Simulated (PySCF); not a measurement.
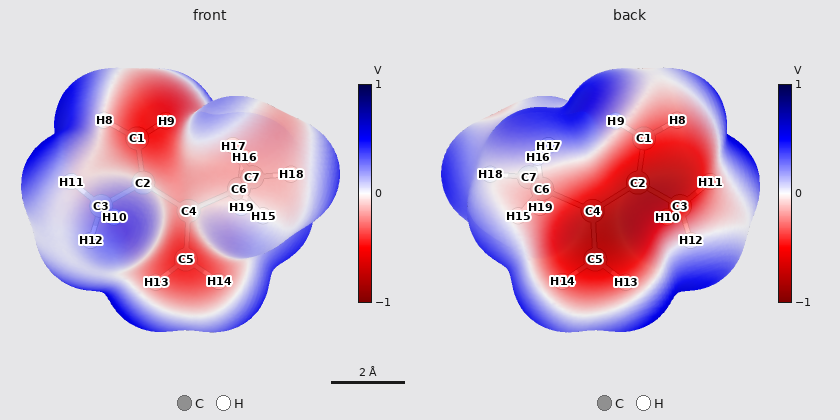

*C7H12. The electrostatic potential painted on the density surface at 0.001 e/bohr³, seen from the front and from behind; red is negative and blue positive.*

Geometry: GFN2-xTB, MD frame at 250 fs, 300 K.

The calculation used PySCF, PBE0/pcSseg-1, SCF density, gas phase, non-relativistic.

```xyz
19

C    -1.6062    0.1993   -1.2573
C    -1.1664   -0.6950   -0.3653
C    -2.1996   -1.4742    0.4806
C     0.2898   -1.0139   -0.2301
C     0.6461   -2.2506    0.1722
C     1.3823    0.0534   -0.2215
C     1.3473    0.8689    1.0620
H    -2.6646    0.3913   -1.2665
H    -0.8987    0.7373   -1.9546
H    -1.9724   -1.3362    1.5793
H    -3.2022   -1.1367    0.2725
H    -2.0774   -2.5711    0.2775
H     0.0709   -3.1225    0.2657
H     1.6972   -2.4925    0.3744
H     2.2961   -0.4670   -0.2371
H     1.3513    0.7107   -1.0872
H     0.5169    1.5441    1.0162
H     2.3103    1.3374    1.1706
H     1.2086    0.1777    1.8637
```

> Describe the electrostatic potential map.

The most negative region (about −0.8 V, or −18 kcal/mol for a unit charge) lies over C1, C2, C4 and C5, the most positive (about +0.6 V, or +14 kcal/mol for a unit charge) over the H atoms.

> How polar is the molecule by this calculation?

Its dipole moment is 0.38 D.

Cost: the PBE0/pcSseg-1 NMR shielding run behind this (19 atoms in its input) took 99 s on one thread of Intel Xeon at 2.5 GHz, with a peak memory of 0.82 GiB. The host was shared with other jobs, which can slow a run.
